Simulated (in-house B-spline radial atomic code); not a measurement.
Fr²⁷⁺ (Z = 87), configuration [Kr] 4d10 4f14. All runs are linear response, non-relativistic, without spin-orbit coupling, computed with an in-house B-spline radial code. Wanted, and plotted below: the lowest ¹P (full response) and ³P (Tamm-Dancoff) excitations, 4f→5d, by BLYP, OLYP, PBE, TDHF and wB97X.

The ¹P energy runs from 315.4 eV (BLYP) to 331.3 eV (TDHF), the ³P energy from 308.7 eV (BLYP) to 324.4 eV (TDHF). The gap between the two (full singlet less Tamm-Dancoff triplet) is smallest for wB97X (5.92 eV) and largest for TDHF (6.88 eV). Relativity, absent here, matters at this nuclear charge. Spin-orbit splitting, absent here, is large and would split and mix these terms.

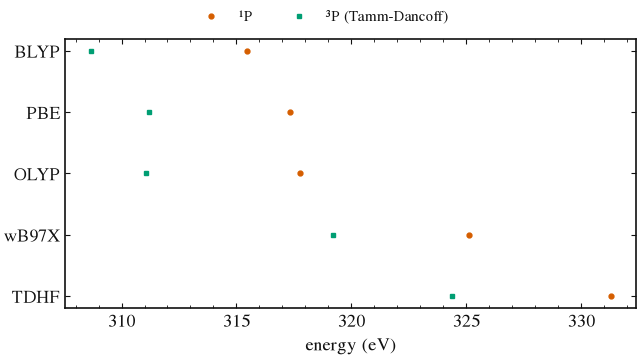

Cost: 5 timed runs behind this took 4.3 to 6.4 s of wall time each (median 4.4 s), on one thread of Arm Neoverse N1. The hosts were shared with other jobs, which can slow a run.
